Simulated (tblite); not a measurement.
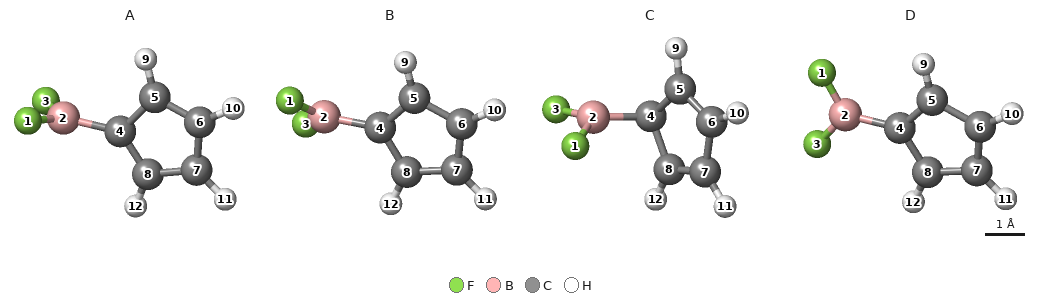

4 geometries from one relaxation of C₅H₄BF₂ (multiplicity 2), in shuffled order. The picture is a ball-and-stick view, seen at a tilt.

The calculation used GFN2-xTB geometry optimisation, gas phase in tblite. 

Put them in the order of the run, from the start to the converged end.

Answer. C, A, B, D. They are steps 0, 23, 49, 92, at +45.8 kcal/mol, +6.70 kcal/mol, +3.85 kcal/mol relative to the last. The energy falls by 45.8 kcal/mol in 92 geometry steps. The largest move after the best rigid fit is that of F1, 2.18 Å. By element the largest moves are F 2.18 Å, H 0.82 Å, C 0.77 Å, B 0.31 Å. Near-neighbour distances that change, for instance: B2–F3 1.467 → 1.325 Å, C5–C6 1.320 → 1.447 Å, F1–B2 1.448 → 1.325 Å, C4–C5 1.500 → 1.388 Å. Bond angles that change, for instance: B2–C4–C5 107.2° → 127.5°, B2–C4–C8 107.0° → 126.6°, F3–B2–C4 115.2° → 123.1°.

Cost: the GFN2-xTB geometry optimisation behind this (12 atoms in its input) took 0.51 s (wall time) on one thread of Arm Neoverse V1, with a peak memory of 0.18 GiB. The host was shared with other jobs, which can slow a run.
